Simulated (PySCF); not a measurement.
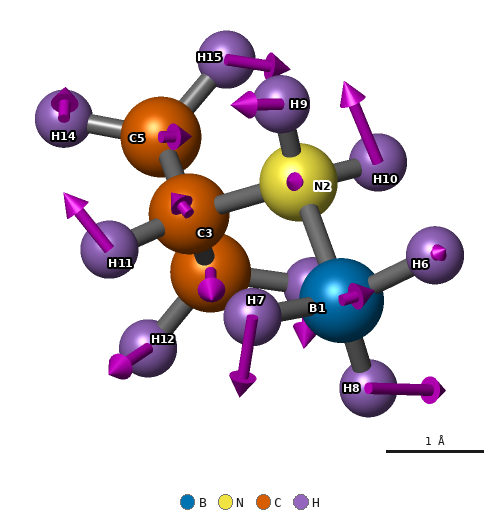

This is a relaxation of C3H10BN. The starting structure is drawn; purple arrows show the displacements, magnified 10 times. The two geometries are superimposed by the best rigid fit.

Style: ball-and-stick. Shown from a free direction.

The start comes from GFN2-xTB. Its atoms were then displaced at random by about 0.01 Å.

Level of theory: PBE0-D3(BJ)/def2-SVP geometry optimisation, gas phase in PySCF 2.14.0, density-fitted response routines. 

Q: Atoms of which element are displaced furthest, and by how much?

A: Hydrogen: up to 0.12 Å, against 0.07 Å for carbon.

Q: What did the optimiser do to the structure, and how much energy did it gain?

A: An H atom moves most after the best rigid fit: 0.12 Å. By element the largest moves are H 0.12 Å, C 0.07 Å, B 0.04 Å, N 0.02 Å. Near-neighbour distances that change, for instance: B–H 1.165 → 1.224 Å, C–C 1.531 → 1.486 Å, B–H 1.183 → 1.226 Å, C–H 1.055 → 1.093 Å. Among the angles between lasting bonds that change: C–C–H 113.9° → 117.3°, H–B–H 115.4° → 113.2°, B–N–C 113.1° → 115.3°. Over 5 geometry steps the energy falls by 17.7 kJ/mol.

Run time: the PBE0-D3(BJ)/def2-SVP geometry optimisation behind this (15 atoms in its input) took 29 s on one thread of Arm Neoverse V2, with a peak memory of 0.51 GiB. The host was shared with other jobs.
